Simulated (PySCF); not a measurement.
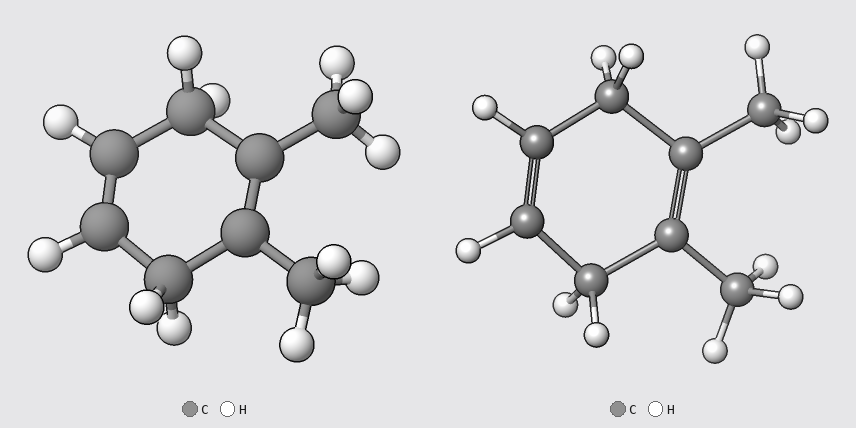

Both panels show the same species.

Geometry: a frame of a GFN2-xTB molecular-dynamics simulation, not a minimum.

Description:

It has 20 atoms: 8 carbon and 12 hydrogen (C₈H₁₂). Its SMILES string is `CC1=C(C)CC=CC1`. Independent rings (smallest set): 1 of 6 members. Among its groups: alkene. Coordination: 4 C tetrahedral; 4 C trigonal planar.

Time and hardware: the PBE0/pcSseg-1 NMR shielding run behind this (20 atoms in its input) took 90 s of wall time on one thread (processor not recorded).
